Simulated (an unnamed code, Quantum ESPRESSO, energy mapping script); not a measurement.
# Spin model of CrTe in the rock-salt structure from collinear orders, part 2 of 2

How strongly do the moments of CrTe in the rock-salt structure couple under LDA+U (3.15 eV), QE, GBRV? The plan is to run several orders and fit a Heisenberg model.

LDA with U = 3.15 eV on Cr d, ortho-atomic projectors; plane waves, U on orthogonalised atomic orbitals unless named otherwise, collinear spin, no spin–orbit coupling.

So far. Step 4 (Parallel start in cell B (4 atoms)): The run ends ferromagnetic. For each magnetic atom its energy differs from the parallel run of the first cell by -1.05 meV, an error that one common reference would have brought in. Step 5 (Order 4: compensated +−, cell B of 4 atoms): The run ends antiferromagnetic, 41.74 meV a magnetic atom above the parallel order of its cell (energies taken at zero occupation width, not the printed F).

### 6. Order 5: parallel, cell C of 6 atoms

Level of this step: LDA with U = 3.15 eV on Cr d, ortho-atomic projectors, GBRV potentials (Quantum ESPRESSO).

The parallel order again, as the reference for this cell.

File pw.in:

```
&control
  calculation = 'scf'
  prefix = 'pw'
  outdir = './tmp/'
  pseudo_dir = './pseudo/'
  verbosity = 'low'
/
&system
  ibrav = 0
  nat = 6
  ntyp = 2
  ecutwfc = 45
  ecutrho = 360
  nbnd = 50
  occupations = 'smearing'
  smearing = 'fd'
  degauss = 0.00367493
  nspin = 2
  starting_magnetization(1) = 0.2143
/
&electrons
  conv_thr = 1.5e-08
  electron_maxstep = 120
  mixing_beta = 0.3
  mixing_mode = 'plain'
/
ATOMIC_SPECIES
  Cr 51.9961 Cr.upf
  Te 127.6000 Te.upf
CELL_PARAMETERS angstrom
  0.00000000 2.87601609 2.87601609
  -2.87601609 0.00000000 -2.87601609
  -5.75203218 -5.75203218 5.75203218
ATOMIC_POSITIONS crystal
  Cr 0.00000000 0.00000000 0.00000000
  Cr 0.33333333 0.66666667 0.66666667
  Cr 0.66666667 0.33333333 0.33333333
  Te 0.66666667 0.33333333 0.83333333
  Te 0.00000000 0.00000000 0.50000000
  Te 0.33333333 0.66666667 0.16666667
K_POINTS automatic
  10 10 4 0 0 0
HUBBARD {ortho-atomic}
U Cr-3d 3.15
```

Started as:

```bash
> OMP_NUM_THREADS=1 mpirun -n 8 pw.x -nk 8 -in pw.in > pw.out
```

Log:

```text
[banner, memory and clock lines left out]
Program PWSCF v.7.5 starts
[...]
unit-cell volume          =     963.2118 (a.u.)^3
     number of atoms/cell      =            6
[...]
number of electrons       =        60.00
     number of Kohn-Sham states=           50
     kinetic-energy cutoff     =      45.0000  Ry
     charge density cutoff     =     360.0000  Ry
[...]
The total energy is F=E-TS. E is the sum of the following terms:
     one-electron contribution =    -343.08515736 Ry
     hartree contribution      =     191.78429938 Ry
     xc contribution           =    -110.50287852 Ry
     ewald contribution        =    -344.10028297 Ry
     Hubbard energy            =       0.22879436 Ry
     total magnetization       =    12.00 Bohr mag/cell
     absolute magnetization    =    13.51 Bohr mag/cell
     convergence has been achieved in  12 iterations
[key lines of the parts left out:]
!    total energy              =    -605.67648826 Ry
the Fermi energy is     8.6864 ev
```

Hardware: 8 MPI ranks of Arm Neoverse V2, shared host.

The run ends ferromagnetic. For each magnetic atom its energy differs from the parallel run of the first cell by -0.69 meV, an error that one common reference would have brought in.

### 7. Uncompensated ++− start in cell C (6 atoms)

This order reverses 4 of the 12 neighbours at 4.07 Å, 4 of the 6 neighbours at 5.75 Å and 12 of the 24 neighbours at 7.04 Å, counted for an average magnetic atom.

pw.in: that of step 6 with these lines changed.

```diff
@@ -10,6 +10,6 @@
   nat = 6
-  ntyp = 2
+  ntyp = 3
   ecutwfc = 45
   ecutrho = 360
-  nbnd = 50
+  nbnd = 47
   occupations = 'smearing'
@@ -19,2 +19,3 @@
   starting_magnetization(1) = 0.2143
+  starting_magnetization(2) = -0.2143
 /
@@ -27,3 +28,4 @@
 ATOMIC_SPECIES
-  Cr 51.9961 Cr.upf
+  Cr1 51.9961 Cr.upf
+  Cr2 51.9961 Cr.upf
   Te 127.6000 Te.upf
@@ -34,5 +36,5 @@
 ATOMIC_POSITIONS crystal
-  Cr 0.00000000 0.00000000 0.00000000
-  Cr 0.33333333 0.66666667 0.66666667
-  Cr 0.66666667 0.33333333 0.33333333
+  Cr1 0.00000000 0.00000000 0.00000000
+  Cr1 0.33333333 0.66666667 0.66666667
+  Cr2 0.66666667 0.33333333 0.33333333
   Te 0.66666667 0.33333333 0.83333333
@@ -43,2 +45,3 @@
 HUBBARD {ortho-atomic}
-U Cr-3d 3.15
+U Cr1-3d 3.15
+U Cr2-3d 3.15
```

Log:

```text
[banner, memory and clock lines left out]
Program PWSCF v.7.5 starts
[...]
unit-cell volume          =     963.2118 (a.u.)^3
     number of atoms/cell      =            6
[...]
number of electrons       =        60.00
     number of Kohn-Sham states=           47
     kinetic-energy cutoff     =      45.0000  Ry
     charge density cutoff     =     360.0000  Ry
[...]
The total energy is F=E-TS. E is the sum of the following terms:
     one-electron contribution =    -343.00833545 Ry
     hartree contribution      =     191.75105600 Ry
     xc contribution           =    -110.50041472 Ry
     ewald contribution        =    -344.10028297 Ry
     Hubbard energy            =       0.22569704 Ry
     total magnetization       =     4.36 Bohr mag/cell
     absolute magnetization    =    13.28 Bohr mag/cell
     convergence has been achieved in  14 iterations
[key lines of the parts left out:]
!    total energy              =    -605.63415669 Ry
the Fermi energy is     8.7832 ev
```

Hardware: 8 MPI ranks.

The run ends ferrimagnetic, 193.37 meV a magnetic atom above the parallel order of its cell (energies taken at zero occupation width, not the printed F).

### 8. Run 7 (parallel; cell D, 6 atoms)

A new cell needs its own zero of energy.

This run holds the same structure in another cell (b 4.067 → 5.752 Å, c 9.963 → 7.045 Å, α 90.0 → 114.1°, β 90.0 → 106.8°, γ 120.0 → 90.0°).

File pw.in:

```
&control
  calculation = 'scf'
  prefix = 'pw'
  outdir = './tmp/'
  pseudo_dir = './pseudo/'
  verbosity = 'low'
/
&system
  ibrav = 0
  nat = 6
  ntyp = 2
  ecutwfc = 45
  ecutrho = 360
  nbnd = 50
  occupations = 'smearing'
  smearing = 'fd'
  degauss = 0.00367493
  nspin = 2
  starting_magnetization(1) = 0.2143
/
&electrons
  conv_thr = 1.5e-08
  electron_maxstep = 120
  mixing_beta = 0.3
  mixing_mode = 'plain'
/
ATOMIC_SPECIES
  Cr 51.9961 Cr.upf
  Te 127.6000 Te.upf
CELL_PARAMETERS angstrom
  0.00000000 -2.87601609 -2.87601609
  -5.75203218 0.00000000 0.00000000
  2.87601609 5.75203218 -2.87601609
ATOMIC_POSITIONS crystal
  Cr 0.66666667 0.66666667 0.33333333
  Cr 0.33333333 0.33333333 0.66666667
  Cr 0.00000000 0.00000000 0.00000000
  Te 0.66666667 0.16666667 0.33333333
  Te 0.33333333 0.83333333 0.66666667
  Te 0.00000000 0.50000000 0.00000000
K_POINTS automatic
  9 9 9 0 0 0
HUBBARD {ortho-atomic}
U Cr-3d 3.15
```

Log:

```text
[banner, memory and clock lines left out]
Program PWSCF v.7.5 starts
[...]
unit-cell volume          =     963.2118 (a.u.)^3
     number of atoms/cell      =            6
[...]
number of electrons       =        60.00
     number of Kohn-Sham states=           50
     kinetic-energy cutoff     =      45.0000  Ry
     charge density cutoff     =     360.0000  Ry
[...]
The total energy is F=E-TS. E is the sum of the following terms:
     one-electron contribution =    -343.09017427 Ry
     hartree contribution      =     191.78996547 Ry
     xc contribution           =    -110.50282159 Ry
     ewald contribution        =    -344.10028297 Ry
     Hubbard energy            =       0.22874686 Ry
     total magnetization       =    12.00 Bohr mag/cell
     absolute magnetization    =    13.52 Bohr mag/cell
     convergence has been achieved in  12 iterations
[key lines of the parts left out:]
!    total energy              =    -605.67609911 Ry
the Fermi energy is     8.6832 ev
```

Hardware: 8 MPI ranks.

The run ends ferromagnetic. For each magnetic atom its energy differs from the parallel run of the first cell by 1.69 meV, an error that one common reference would have brought in.

### 9. Order 8: uncompensated ++−, cell D of 6 atoms

This order reverses 6.67 of the 12 neighbours at 4.07 Å, 2.67 of the 6 neighbours at 5.75 Å and 8 of the 24 neighbours at 7.04 Å, counted for an average magnetic atom.

pw.in: that of step 8 with these lines changed.

```diff
@@ -10,6 +10,6 @@
   nat = 6
-  ntyp = 2
+  ntyp = 3
   ecutwfc = 45
   ecutrho = 360
-  nbnd = 50
+  nbnd = 47
   occupations = 'smearing'
@@ -19,2 +19,3 @@
   starting_magnetization(1) = 0.2143
+  starting_magnetization(2) = -0.2143
 /
@@ -27,3 +28,4 @@
 ATOMIC_SPECIES
-  Cr 51.9961 Cr.upf
+  Cr1 51.9961 Cr.upf
+  Cr2 51.9961 Cr.upf
   Te 127.6000 Te.upf
@@ -34,5 +36,5 @@
 ATOMIC_POSITIONS crystal
-  Cr 0.66666667 0.66666667 0.33333333
-  Cr 0.33333333 0.33333333 0.66666667
-  Cr 0.00000000 0.00000000 0.00000000
+  Cr1 0.66666667 0.66666667 0.33333333
+  Cr1 0.33333333 0.33333333 0.66666667
+  Cr2 0.00000000 0.00000000 0.00000000
   Te 0.66666667 0.16666667 0.33333333
@@ -43,2 +45,3 @@
 HUBBARD {ortho-atomic}
-U Cr-3d 3.15
+U Cr1-3d 3.15
+U Cr2-3d 3.15
```

Log:

```text
[banner, memory and clock lines left out]
Program PWSCF v.7.5 starts
[...]
unit-cell volume          =     963.2118 (a.u.)^3
     number of atoms/cell      =            6
[...]
number of electrons       =        60.00
     number of Kohn-Sham states=           47
     kinetic-energy cutoff     =      45.0000  Ry
     charge density cutoff     =     360.0000  Ry
[...]
The total energy is F=E-TS. E is the sum of the following terms:
     one-electron contribution =    -342.97332639 Ry
     hartree contribution      =     191.70151181 Ry
     xc contribution           =    -110.49593823 Ry
     ewald contribution        =    -344.10028297 Ry
     Hubbard energy            =       0.22723020 Ry
     total magnetization       =     4.28 Bohr mag/cell
     absolute magnetization    =    13.17 Bohr mag/cell
     convergence has been achieved in  13 iterations
[key lines of the parts left out:]
!    total energy              =    -605.64320562 Ry
the Fermi energy is     8.7769 ev
```

The run ends ferrimagnetic, 151.15 meV a magnetic atom above the parallel order of its cell (energies taken at zero occupation width, not the printed F).

### 10. From energies to couplings

Each energy difference is a sum of couplings weighted by the pairs that the order reverses. A few near shells are fitted to the differences by least squares. Energies are those extrapolated to zero occupation width, not the free energies F.

The orders side by side; each is measured from the parallel order in the same cell and on the same mesh:

```csv
order,atoms,energy (meV a magnetic atom),moments (μB),moments kept as typed,"opposed neighbours at 4.07, 5.75, 7.04 Å"
parallel in cell A,4,0.00,3.93,yes,"0, 0, 0"
compensated +− in cell A,4,325.88,3.92,yes,"6, 6, 12"
parallel in cell B,4,0.00,3.93,yes,"0, 0, 0"
compensated +− in cell B,4,41.74,3.90,yes,"8, 0, 16"
parallel in cell C,6,0.00,3.93,yes,"0, 0, 0"
uncompensated ++− in cell C,6,193.37,3.85 to 3.97,yes,"4, 4, 12"
parallel in cell D,6,0.00,3.93,yes,"0, 0, 0"
uncompensated ++− in cell D,6,151.15,3.85 to 3.95,yes,"6.67, 2.67, 8"
```

Couplings from the energies, with E = −Σ J e·e over ordered pairs:

```csv
pair,distance (Å),neighbours,J (meV)
Cr–Cr,4.07,12,2.91
Cr–Cr,5.75,6,23.8
Cr–Cr,7.04,24,-0.303
```

Adding the shell at 8.13 Å gives 4.7, 25, -1.1 and -1.9 meV and a mean-field temperature of 1202 K, an exact solve that tests nothing.

In mean field these couplings order at 1318 K, at q = 0 (the pattern repeats with the chemical cell).

### 11. Monte Carlo

Mean field ignores fluctuations and overstates the ordering temperature, so the model is also sampled. The heat capacity peaks where order sets in.

Classical unit spins with these couplings on 8×8×8 copies of a cell that holds the lowest order (512 spins), heat-bath sweeps, cooled from random directions, 1009 sweeps to settle and 3027 measured at each temperature, averaged over 8 runs.

```csv
T (K),order along the lowest pattern,net moment,heat capacity (k_B a spin)
158,0.95,0.95,1.06
270,0.91,0.91,1.05
439,0.85,0.85,1.19
551,0.80,0.80,1.25
664,0.74,0.74,1.39
832,0.63,0.63,1.68
944,0.52,0.52,1.98
1000,0.45,0.45,2.17
1057,0.35,0.35,2.16
1169,0.18,0.18,0.79
1337,0.11,0.11,0.30
1450,0.09,0.09,0.21
```

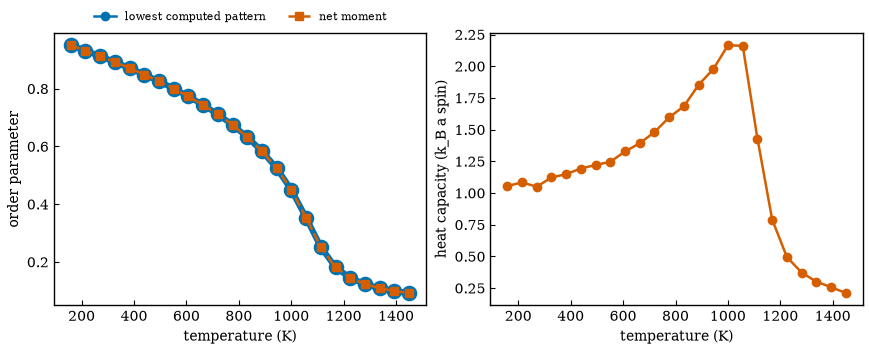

Order parameter and heat capacity against temperature.

The smoothed heat capacity peaks at 999 K.

### 12. Comparison

```csv
quantity,this set,first set
"J at 4.07 Å, meV",2.91,3.30
"J at 5.75 Å, meV",23.8,25.5
"J at 7.04 Å, meV",-0.303,-0.228
"ordering temperature, mean field, K",1318,1450
"heat-capacity peak, Monte Carlo, K",999,1109
```

The coupling that led in the first set goes from 25.5 to 23.8 meV.

### 13. Results

- lowest order tried: parallel
- largest fitted value, Cr–Cr at 5.75 Å: 23.8 meV
- ordering temperature, mean field: 1318 K
- heat-capacity peak, Monte Carlo: 999 K

Of the orders tried, CrTe in the rock-salt structure prefers parallel moments under LDA+U (3.15 eV), QE, GBRV, and the heat capacity of the fitted model peaks near 999 K (Monte Carlo, classical spins). The coupling at 5.75 Å is 0.93 times that of the first set. The largest fitted coupling is the Cr–Cr pair at 5.75 Å, ferromagnetic at 24 meV, across a ligand at about 180°. The orders also reverse pairs at 8.13 Å, which are not fitted, so the fitted values hold their part too. With 4 differences for 3 couplings the fit misses by 13 meV at most, a small part of the spread. In the fitted orders moments change by up to 2.1 % against the parallel run of the same cell, so their size stays put. Every order is gapless on its mesh at this level. In a metal exchange reaches farther, and a short model of fixed moments is less apt. Monte Carlo puts the peak at 0.76 of the mean-field temperature, since mean field leaves out fluctuations. In tests on simple cubic and body-centred models such peaks lay 5 to 6 % under the bulk value. The parallel order holds 4 μB a magnetic atom, spin 2; the common factor (S+1)/S would raise the classical 999 K to 1498 K, a correction that often overshoots. The cell was built from a prototype and relaxed; a distortion that needs a larger cell, or another structure that the compound may prefer, is not captured.

[Logs and program files are shortened in this print: banners, set-up blocks, solver, clock and traceback lines can be left out without a mark of their own.]

[Logs are printed without paths, hosts, clocks, repeated set-up lines and the standing remarks that a program may print on its own settings, such as how far it seeks lower states.]

[Hosts, paths, dates, database ids (printed as entryN), source tags and the programs' standing remarks are cut or masked in the printed files.]

[Where a cell is said to come from a database of computed structures, the database is the Materials Project.]
